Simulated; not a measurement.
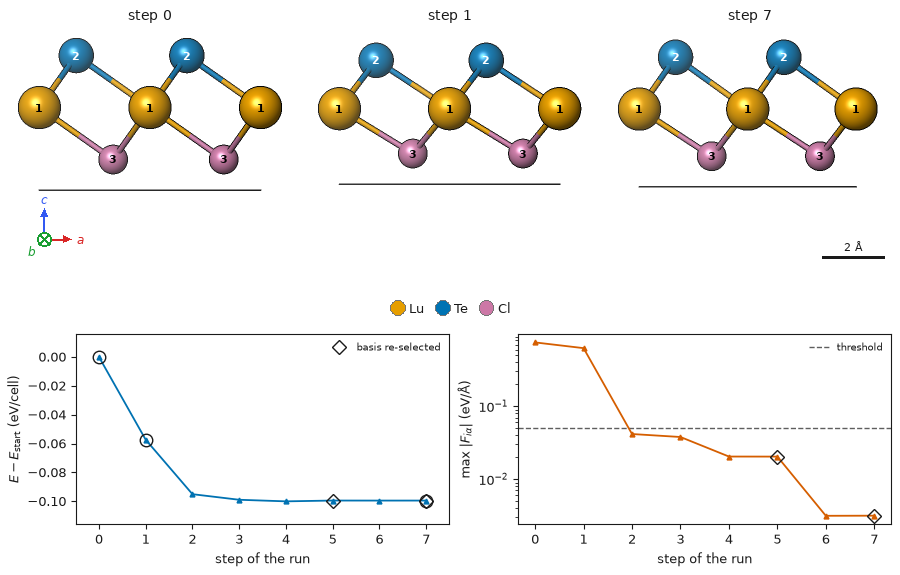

Frames of a relaxation of a slab of composition LuTeCl (coarse preliminary run), marked on the history of the run. Style: ball-and-stick. Shown: the 2 × 2 repeat of the cell, outlined in the plane, without the vacuum, along the b axis.

All numbers below come from DFT PBE+D3(BJ), scalar-relativistic, plane waves, PAW. (plane-wave cutoff 420 eV; k-point mesh 6 × 6 × 1; occupations gaussian; smearing width 0.1 eV; no spin polarisation; cell and atoms relaxed; force threshold 0.05 eV/Å; at most 80 steps)

Question: What happens along the run?

Answer: The energy falls by 99.5 meV per cell of the calculation in 5 accepted moves (7 points after the start). Largest force component: 0.75 eV/Å at the start, 0.0032 eV/Å at the end. The SCF was repeated twice at an unchanged geometry on a basis and grid sized afresh for the cell, which shifted the energy by 0.6 meV per cell of the calculation at most. The largest move relative to the cell and the layer's centre is that of Cl3, 0.11 Å along the normal (+c). By element the largest moves are Cl 0.11 Å, Te 0.06 Å, Lu 0.05 Å. In the plane the drawn cell goes a 8.333 → 8.164 Å (−2.0 %), b 8.333 → 8.164 Å (−2.0 %). Among the contacts that change: Lu1–Cl3 2.943 → 2.814 Å, Lu1–Te2 2.943 → 2.901 Å. Among the angles between lasting bonds that change: Lu1–Cl3–Lu1 90.1° → 93.0°, Cl3–Lu1–Cl3 90.1° → 93.0°, Te2–Lu1–Cl3 180.0° → 177.5°. From step 0 to 1: Cl3 moves most (0.19 Å), energy −57.4 meV per cell of the calculation. From step 1 to 7: Te2 moves most (0.10 Å), energy −42.1 meV per cell of the calculation.

Cost: the PBE+D3(BJ) cell relaxation behind this (3 atoms in its input) took 41 s of wall time on 2 threads of Arm Neoverse V2, with a peak memory of 0.67 GiB. Command: `dft run input.yaml --threads 2 --pin off --max-ram 5632MiB --backend cpu --events-out ev --progress --plain --runs-dir out`. The host was shared, and the program was a development build.
